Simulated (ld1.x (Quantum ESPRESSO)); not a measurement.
**Pseudopotential generation for vanadium: TM, PBE**

Task: generate the file, and judge it by its errors in other configurations, its logarithmic derivatives, its ghosts and its cutoff.

Method: ld1.x (Quantum ESPRESSO) 7.5, PBE, scalar-relativistic.

## Step 1: Settings

Typed settings, in words:

```json
{
  "element": "vanadium (V, Z = 23)",
  "type": "norm-conserving Troullier–Martins (Kleinman–Bylander form)",
  "frozen core": "[Ar]",
  "valence charge": "5",
  "reference configuration": "3d3 4s2 4p0",
  "partial waves": "4s (bound): rc 2.80 bohr; 4p (bound, empty): rc 2.70 bohr; 3d (bound): rc 2.00 bohr",
  "local potential": "the d channel",
  "core correction": "not asked for"
}
```

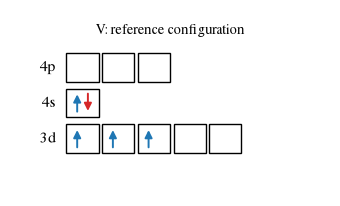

The outer shells as boxes. The arrows follow Hund's rule for the drawing; the calculation itself is spin-unpolarised.

The nodes and maxima of the atom's own shells, from an earlier all-electron run, set the scale for the radii.

All-electron outer shells of the reference configuration (PBE, scalar-relativistic, ld1.x):

```json
{"shell": "3s", "level (eV)": "-70.24", "outermost node (bohr)": "0.38", "outermost maximum (bohr)": "0.82"}
{"shell": "3p", "level (eV)": "-44.04", "outermost node (bohr)": "0.35", "outermost maximum (bohr)": "0.84"}
{"shell": "3d", "level (eV)": "-5.16", "outermost node (bohr)": "–", "outermost maximum (bohr)": "0.90"}
{"shell": "4s", "level (eV)": "-4.70", "outermost node (bohr)": "1.17", "outermost maximum (bohr)": "2.76"}
{"shell": "4p", "level (eV)": "-1.44", "outermost node (bohr)": "1.30", "outermost maximum (bohr)": "3.63"}
```

## Step 2: The generation run

File V.in:

```
 &input
   title='V', zed=23., rel=1, dft='PBE', iswitch=3,
   config='[Ar] 3d3 4s2 4p0',
   nld=3, rlderiv=3.05, eminld=-2.0, emaxld=5.0, deld=0.02
 /
 &inputp
   pseudotype=2, tm=.true., lloc=2,
   nlcc=.false.,
   file_pseudopw='V.UPF', file_wfcaegen='ae.wfc', file_wfcncgen='nc.wfc', file_beta='beta', file_chi='chi'
 /
3
4S  1  0   2.00   0.00  2.80  2.80  0.0
4P  2  1   0.00   0.00  2.70  2.70  0.0
3D  3  2   3.00   0.00  2.00  2.00  0.0
 &test
   configts(1)='3d3 4s2 4p0'
 /
```

Command:

```
$ ld1.x < V.in > V.out
```

Output in V.out (without the banner and most projector matrices):

```text
     Program LD1 v.7.5
     --------------------------- All-electron run ----------------------------

     V
     scalar relativistic calculation

     atomic number is 23.00
     dft =PBE   lsd =0 sic =0 latt =0  beta=0.20 tr2=1.0E-14
     Exchange-correlation= PBE
                           (   1   4   3   4   0   0   0)
     mesh =1181 r(mesh) = 100.93793 a.u. xmin = -7.00 dx = 0.01250
     1 Ry =  13.60569312 eV, c = 137.03599908

     n l     nl                  e(Ry)          e(Ha)          e(eV)
     1 0     1S 1( 2.00)      -394.2962      -197.1481     -5364.6728
     2 0     2S 1( 2.00)       -44.2933       -22.1466      -602.6404
     2 1     2P 1( 6.00)       -36.9815       -18.4907      -503.1587
     3 0     3S 1( 2.00)        -5.1622        -2.5811       -70.2352
     3 1     3P 1( 6.00)        -3.2370        -1.6185       -44.0412
     3 2     3D 1( 3.00)        -0.3796        -0.1898        -5.1645
     4 0     4S 1( 2.00)        -0.3456        -0.1728        -4.7020
     4 1     4P 1( 0.00)        -0.1061        -0.0531        -1.4439

     final scf error:  5.2E-15 reached in  29 iterations

     Etot =   -1898.012815 Ry,    -949.006408 Ha,  -25823.779905 eV

     Ekin =    1915.596250 Ry,     957.798125 Ha,   26063.014723 eV
     Encl =   -4517.437358 Ry,   -2258.718679 Ha,  -61462.866401 eV
     Eh   =     794.052679 Ry,     397.026339 Ha,   10803.637071 eV
     Exc  =     -90.224385 Ry,     -45.112193 Ha,   -1227.565299 eV

     normalization and overlap integrals

     s(1S/1S) =  1.000000  <r> =   0.0664  <r2> =    0.0059  r(max) =   0.0435
     s(2S/2S) =  1.000000  <r> =   0.3082  <r2> =    0.1123  r(max) =   0.2565
     s(2P/2P) =  1.000000  <r> =   0.2741  <r2> =    0.0926  r(max) =   0.2074
     s(3S/3S) =  1.000000  <r> =   0.9484  <r2> =    1.0380  r(max) =   0.8204
     s(3P/3P) =  1.000000  <r> =   1.0166  <r2> =    1.2187  r(max) =   0.8411
     s(3D/3D) =  1.000000  <r> =   1.4490  <r2> =    2.8547  r(max) =   0.8954
     s(4S/4S) =  1.000000  <r> =   3.3503  <r2> =   12.9900  r(max) =   2.7580
     s(4P/4P) =  1.000000  <r> =   4.7239  <r2> =   26.4989  r(max) =   3.6310

     ------------------------ End of All-electron run ------------------------

     --------------------- Generating NC pseudopotential ---------------------

      Generating local pot.: lloc=2, matching radius rcloc =   2.0000

      Wfc   4S  rcut= 2.828  Using Troullier-Martins method

      Wfc   4P  rcut= 2.690  Using Troullier-Martins method

     ------------------- End of pseudopotential generation -------------------

     [... the all-electron block is printed once more ...]


     Computing logarithmic derivative in   3.06723
     Computing logarithmic derivative in   3.06723
     Computing the partial wave expansion
     R is outside the sphere for l=    0 j= 0.00
     R is outside the sphere for l=    1 j= 0.00
       no projector for channel:   2

     ---------------------- Testing the pseudopotential ----------------------

     V
     scalar relativistic calculation

     atomic number is 23.00   valence charge is  5.00
     dft =PBE   lsd =0 sic =0 latt =0  beta=0.20 tr2=1.0E-14
     mesh =1181 r(mesh) = 100.93793 xmin = -7.00 dx = 0.01250

     n l     nl             e AE (Ry)        e PS (Ry)    De AE-PS (Ry)
     3 2     3D   1( 3.00)       -0.37958       -0.37958        0.00000
     1 0     4S   1( 2.00)       -0.34559       -0.34559        0.00000
     2 1     4P   1( 0.00)       -0.10613       -0.10612       -0.00000

     eps = 4.4E-15  iter = 22

     Etot =   -1898.012815 Ry,    -949.006408 Ha,  -25823.779905 eV
     Etotps =   -11.639808 Ry,      -5.819904 Ha,    -158.367652 eV

     Ekin =      20.655666 Ry,      10.327833 Ha,     281.034654 eV
     Encl =     -40.589703 Ry,     -20.294852 Ha,    -552.251045 eV
     Ehrt =      10.700653 Ry,       5.350327 Ha,     145.589805 eV
     Ecxc =      -3.084977 Ry,      -1.542488 Ha,     -41.973249 eV
     Epseu=       0.678553 Ry,       0.339277 Ha,       9.232184 eV

     ---------------------- End of pseudopotential test ----------------------
```

It took 1.5 s on 1 thread of Neoverse-V1, shared host. (Generation and the later configuration tests together.)

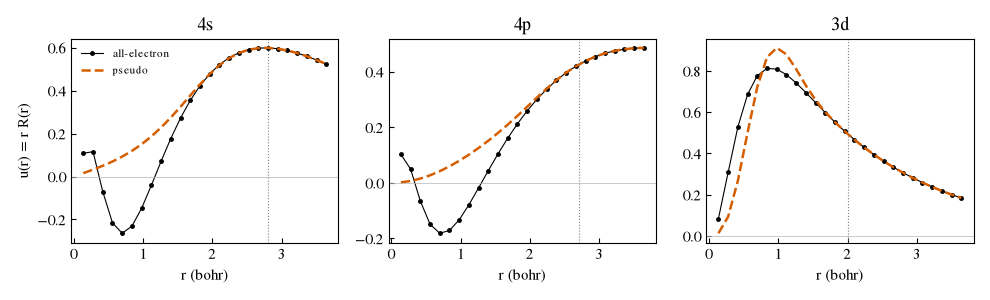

All-electron and pseudo partial waves (4s, 4p, 3d), with the matching radii dotted. The curves join 26 sampled radii, too few to resolve the innermost nodes.

## Step 3: Transferability test

File V.test.in:

```
 &input
   title='V', zed=23., rel=1, dft='PBE', iswitch=2,
   config='[Ar] 3d3 4s2 4p0'
 /
 &test
   file_pseudo='V.UPF', nconf=8,
   configts(1)='3d3 4s2 4p0',
   configts(2)='3d3 4s1 4p0',
   configts(3)='3d3 4s0 4p0',
   configts(4)='3d2 4s0 4p0',
   configts(5)='3d2 4s2 4p0',
   configts(6)='3d3 4s0 4p2',
   configts(7)='3d3 4s1 4p1',
   configts(8)='3d4 4s1 4p0'
 /
```

Command:

```
$ ld1.x < V.test.in > V.test.out
```

V.test.out, the pseudopotential blocks, each with the warnings that came before it:

```text
     ---------------------- Testing the pseudopotential ----------------------

     V
     scalar relativistic calculation

     atomic number is 23.00   valence charge is  5.00
     dft =PBE   lsd =0 sic =0 latt =0  beta=0.20 tr2=1.0E-14
     mesh =1181 r(mesh) = 100.93793 xmin = -7.00 dx = 0.01250

     n l     nl             e AE (Ry)        e PS (Ry)    De AE-PS (Ry)
     3 2     3D   1( 3.00)       -0.37958       -0.37958        0.00000
     1 0     4S   1( 2.00)       -0.34559       -0.34559        0.00000
     2 1     4P   1( 0.00)       -0.10613       -0.10612       -0.00000

     eps = 4.4E-15  iter = 22

     Etot =   -1898.012815 Ry,    -949.006408 Ha,  -25823.779905 eV
     Etotps =   -11.639808 Ry,      -5.819904 Ha,    -158.367652 eV

     Ekin =      20.655666 Ry,      10.327833 Ha,     281.034654 eV
     Encl =     -40.589703 Ry,     -20.294852 Ha,    -552.251045 eV
     Ehrt =      10.700653 Ry,       5.350327 Ha,     145.589805 eV
     Ecxc =      -3.084977 Ry,      -1.542488 Ha,     -41.973249 eV
     Epseu=       0.678553 Ry,       0.339277 Ha,       9.232184 eV

     ---------------------- End of pseudopotential test ----------------------

     ---------------------- Testing the pseudopotential ----------------------

     V
     [...]
     n l     nl             e AE (Ry)        e PS (Ry)    De AE-PS (Ry)
     3 2     3D   1( 3.00)       -0.92848       -0.92607       -0.00241
     1 0     4S   1( 1.00)       -0.80115       -0.79818       -0.00297
     2 1     4P   1( 0.00)       -0.50232       -0.50081       -0.00151

     eps = 1.1E-15  iter = 28

     Etot =   -1897.444328 Ry,    -948.722164 Ha,  -25816.045246 eV
     Etotps =   -11.072142 Ry,      -5.536071 Ha,    -150.644160 eV
     dEtot_ae =       0.568487 Ry
     dEtot_ps =       0.567666 Ry,   Delta E=       0.000821 Ry

     [...]
     ---------------------- End of pseudopotential test ----------------------

     Warning: n=2, l=1 expected 0 nodes, found 1
     ---------------------- Testing the pseudopotential ----------------------

     V
     [...]
     n l     nl             e AE (Ry)        e PS (Ry)    De AE-PS (Ry)
     3 2     3D   1( 3.00)       -1.56677       -1.55454       -0.01224  !
     1 0     4S   1( 0.00)       -1.30829       -1.28376       -0.02453  !
     2 1     4P   1( 0.00)       -0.95286       -1.06014        0.10728  !

     eps = 1.0E-15  iter = 12

     Etot =   -1896.393595 Ry,    -948.196797 Ha,  -25801.749288 eV
     Etotps =   -10.032903 Ry,      -5.016451 Ha,    -136.504598 eV
     dEtot_ae =       1.619221 Ry
     dEtot_ps =       1.606905 Ry,   Delta E=       0.012316 Ry

     [...]
     ---------------------- End of pseudopotential test ----------------------

     Warning: n=1, l=0 expected 0 nodes, found 1
     ---------------------- Testing the pseudopotential ----------------------

     V
     [...]
     n l     nl             e AE (Ry)        e PS (Ry)    De AE-PS (Ry)
     3 2     3D   1( 2.00)       -2.71620       -2.71035       -0.00584  !
     1 0     4S   1( 0.00)       -2.04038       -2.04038        0.00000
     2 1     4P   1( 0.00)       -1.60409       -1.60409        0.00000

     eps = 3.2E-16  iter = 12

     Etot =   -1894.269646 Ry,    -947.134823 Ha,  -25772.851498 eV
     Etotps =    -7.915695 Ry,      -3.957847 Ha,    -107.698513 eV
     dEtot_ae =       3.743169 Ry
     dEtot_ps =       3.724113 Ry,   Delta E=       0.019056 Ry

     [...]
     ---------------------- End of pseudopotential test ----------------------

     ---------------------- Testing the pseudopotential ----------------------

     V
     [...]
     n l     nl             e AE (Ry)        e PS (Ry)    De AE-PS (Ry)
     3 2     3D   1( 2.00)       -1.27950       -1.28068        0.00118
     1 0     4S   1( 2.00)       -0.91946       -0.91811       -0.00135
     2 1     4P   1( 0.00)       -0.58514       -0.74879        0.16366  !

     eps = 6.0E-15  iter = 54

     Etot =   -1897.206208 Ry,    -948.603104 Ha,  -25812.805456 eV
     Etotps =   -10.830571 Ry,      -5.415285 Ha,    -147.357421 eV
     dEtot_ae =       0.806607 Ry
     dEtot_ps =       0.809237 Ry,   Delta E=      -0.002630 Ry

     [...]
     ---------------------- End of pseudopotential test ----------------------

     ---------------------- Testing the pseudopotential ----------------------

     V
     [...]
     n l     nl             e AE (Ry)        e PS (Ry)    De AE-PS (Ry)
     3 2     3D   1( 3.00)       -0.56504       -0.56843        0.00339
     1 0     4S   1( 0.00)       -0.45707       -0.45430       -0.00277
     2 1     4P   1( 2.00)       -0.19417       -0.19375       -0.00042

     eps = 4.1E-15  iter = 16

     Etot =   -1897.509003 Ry,    -948.754502 Ha,  -25816.925197 eV
     Etotps =   -11.137949 Ry,      -5.568975 Ha,    -151.539521 eV
     dEtot_ae =       0.503812 Ry
     dEtot_ps =       0.501858 Ry,   Delta E=       0.001953 Ry

     [...]
     ---------------------- End of pseudopotential test ----------------------

     ---------------------- Testing the pseudopotential ----------------------

     V
     [...]
     n l     nl             e AE (Ry)        e PS (Ry)    De AE-PS (Ry)
     3 2     3D   1( 3.00)       -0.47760       -0.47879        0.00119
     1 0     4S   1( 1.00)       -0.40662       -0.40566       -0.00097
     2 1     4P   1( 1.00)       -0.15422       -0.15416       -0.00006

     eps = 3.8E-15  iter = 33

     Etot =   -1897.766798 Ry,    -948.883399 Ha,  -25820.432679 eV
     Etotps =   -11.394179 Ry,      -5.697089 Ha,    -155.025703 eV
     dEtot_ae =       0.246017 Ry
     dEtot_ps =       0.245629 Ry,   Delta E=       0.000388 Ry

     [...]
     ---------------------- End of pseudopotential test ----------------------

     ---------------------- Testing the pseudopotential ----------------------

     V
     [...]
     n l     nl             e AE (Ry)        e PS (Ry)    De AE-PS (Ry)
     3 2     3D   1( 4.00)       -0.17849       -0.17264       -0.00585  !
     1 0     4S   1( 1.00)       -0.28474       -0.28705        0.00231
     2 1     4P   1( 0.00)       -0.07731       -0.07964        0.00233

     eps = 3.9E-15  iter = 31

     Etot =   -1897.969752 Ry,    -948.984876 Ha,  -25823.194002 eV
     Etotps =   -11.591914 Ry,      -5.795957 Ha,    -157.716028 eV
     dEtot_ae =       0.043063 Ry
     dEtot_ps =       0.047893 Ry,   Delta E=      -0.004830 Ry

     [...]
     ---------------------- End of pseudopotential test ----------------------
```

The tests as a table, with energies relative to 3d3 4s2 4p0. A star marks tests that logged a warning.

| valence configuration | charge | ΔE all-electron (eV) | error AE − PS (meV) |
| --- | --- | --- | --- |
| 3d3 4s1 4p0 | +1 | 7.735 | +11 |
| 3d3 4s0 4p0 * | +2 | 22.031 | +168 |
| 3d2 4s0 4p0 * | +3 | 50.928 | +259 |
| 3d2 4s2 4p0 | +1 | 10.974 | -36 |
| 3d3 4s0 4p2 | 0 | 6.855 | +27 |
| 3d3 4s1 4p1 | 0 | 3.347 | +5.3 |
| 3d4 4s1 4p0 | 0 | 0.586 | -66 |

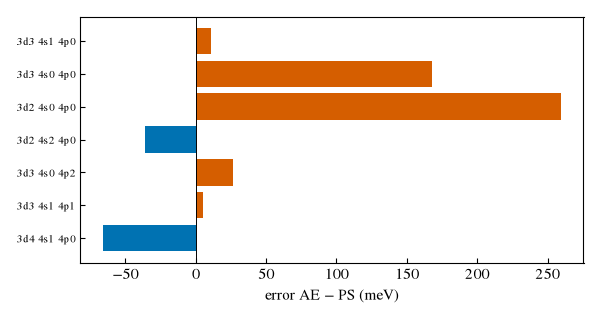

Error of the potential in each test configuration.

## Step 4: Scattering by logarithmic derivatives

Taken from the files of the generation run. The phase is arctan(r·u′/u) with u = r·R, unwrapped, with energies in Ry. A pole is an energy at which the radial function vanishes at the test radius. The pseudo phase is shifted by a multiple of π to meet the all-electron one at the reference energy. Levels narrower than the energy grid can be missing from the poles. The last column is the largest difference on the grid between −1 and +1 Ry.

```tsv
channel	radius (bohr)	reference (Ry)	poles AE	poles PS	window around the reference with phases within 0.05 rad (Ry)	largest difference near zero (rad)
s	3.07	-0.35	0.97	0.88, 3.94	below 1.6	0.016
p	3.07	-0.11	1.73	1.66	below 2.8	0.006
d	3.07	-0.38	-0.27, 3.06	-0.27, 3.51	below 0.7	0.114
```

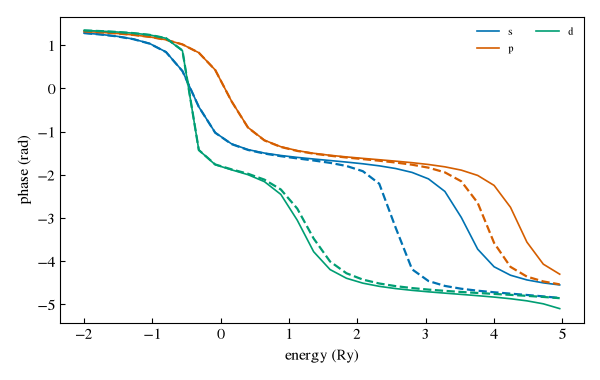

Phases by channel: all-electron solid, pseudo dashed.

## Step 5: Plane-wave convergence, by spherical Bessel functions

This step uses the generator's waves and projectors in a separate script. Basis: spherical Bessel functions vanishing at 20 bohr, q² up to the cutoff; potential fixed at the reference.

All-electron valence levels (Ry): 4s -0.3456, 4p -0.1061, 3d -0.3796. The lowest levels of each channel (Ry) by cutoff; the last column sums, over occupied levels, occupation times the distance from the level at 400 Ry. A positive value at high cutoff is not a bound level.

```tsv
cutoff (Ry)	s #1	s #2	p #1	p #2	d #1	f #1	Σ f·Δε (mRy)
8	-2.4843	-0.3427	-0.1061	0.0445	0.0440	0.1065	1276.6
12	-4.8406	-0.3448	-0.1061	0.0445	0.0422	0.1065	1266.9
21	-7.2114	-0.3455	-1.2985	-0.1061	0.0144	0.1065	1181.9
30	-7.8479	-0.3456	-2.0846	-0.1061	-0.1554	0.1065	672.7
40	-8.0679	-0.3456	-2.3922	-0.1061	-0.3304	0.1065	147.5
50	-8.0875	-0.3456	-2.4855	-0.1061	-0.3725	0.1065	21.2
55	-8.0877	-0.3456	-2.4935	-0.1061	-0.3769	0.1065	8.0
70	-8.0887	-0.3456	-2.4962	-0.1061	-0.3794	0.1065	0.5
90	-8.0896	-0.3456	-2.4967	-0.1061	-0.3795	0.1065	0.4
400	-8.0899	-0.3456	-2.4970	-0.1061	-0.3796	0.1065	0.0
```

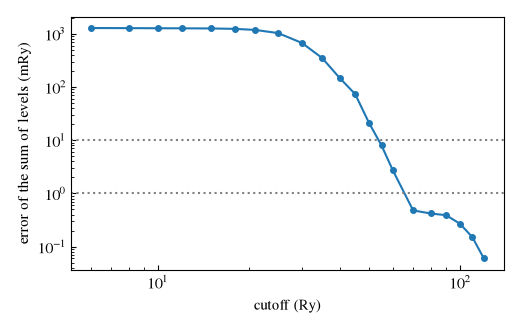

Occupation-weighted error of the valence levels against the cutoff; the dotted lines mark 10 and 1 mRy.

The sum stays within 10 mRy from 55 Ry and within 1 mRy from 70 Ry. The sum leaves out empty levels, which can need more. Ghost test: ghost states, bound below the all-electron valence or empty levels of the same l: s at -110.1 eV, p at -34.0 eV.

## Step 6: What came out

| quantity | value |
| --- | --- |
| cutoffs for 10 and 1 mRy, occupied levels | 55 Ry and 70 Ry |
| bound ghosts | s at -110.07 eV, p at -33.97 eV |
| largest test error (AE − PS) | +259 meV, for 3d2 4s0 4p0 (one of 2 tests with a warning) |
| largest phase difference near zero energy, channels read | 0.114 rad |

**Reading.** It has a bound ghost (s, p), a state that the atom doesn't have, and that rules the file out. The worst unpolarised test, 3d2 4s0 4p0, is off by 259 meV on 50.9 eV; by total energies transferability rates as poor. That test lies far up in energy; among those under 40 eV, nearer to bonding, the largest error is 168 meV. It counts as of middling hardness, with 55 Ry needed at the looser tolerance. The slowest occupied level is 3d: taken alone it needs 60 Ry to come within 1 mRy, against 12 Ry for 4s. Near zero energy the largest phase difference among the channels read is 0.11 rad, in the d channel. These are tests on the free atom; a crystal test is still owed.
